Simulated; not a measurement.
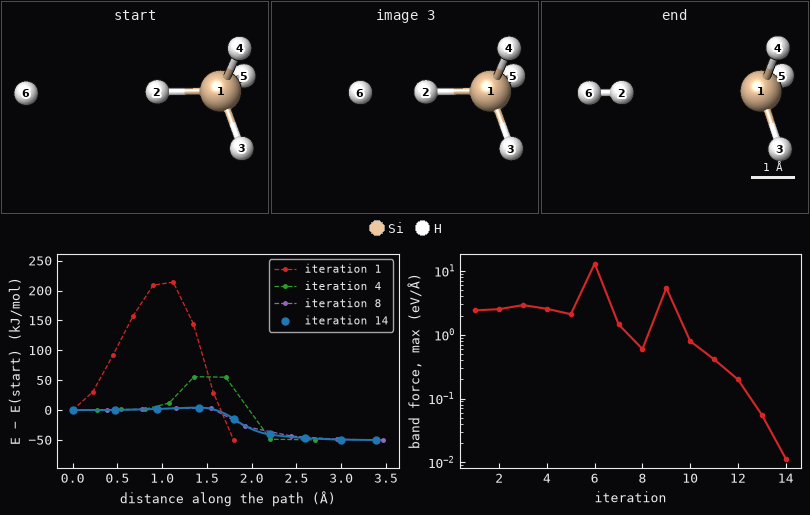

A search for the minimum-energy path of SiH5 (multiplicity 2), made up at the start of SiH4 and H by the nudged elastic band. Images are numbered from 0 (start) to 8 (end). The plot follows the band through its iterations. A ball-and-stick model, seen at a tilt.

These are results of an electronic-structure code, UKS PBE/def2-SVP, not measurements. Settings: 7 movable images; climbing image; force threshold 0.05 eV/Å; iteration limit 60; starting path by straight interpolation.

### Did the band converge, and can the barrier be trusted?

The run is converged, with reservations. The band converged in 14 iterations. The largest component of the band force went from 2.4 to 0.011 eV/Å. The climbing image converged on the top of the path. Its curvatures weren't checked. The straight starting path can push atoms close together and costs iterations. The first iteration put the highest image at 214.1 kJ/mol. Forward barrier 4.2 kJ/mol, backward barrier 54.1 kJ/mol, with image 3 at the top; the reaction energy is −49.9 kJ/mol.

Limits of the set-up: the start holds two separate molecules, 3.1 Å apart at their closest, whose relative position is a soft coordinate and is computed without a dispersion correction.

The PBE/def2-SVP path search behind this (6 atoms in its input) took 1.7 min on one thread of Arm Neoverse V1, with a peak memory of 0.098 GiB. Launch command: `dft run input.yaml --threads 1 --pin off --max-ram 2048MiB --backend cpu --events-out ev --progress --plain --runs-dir out`. The host was shared, and the program was a development build.
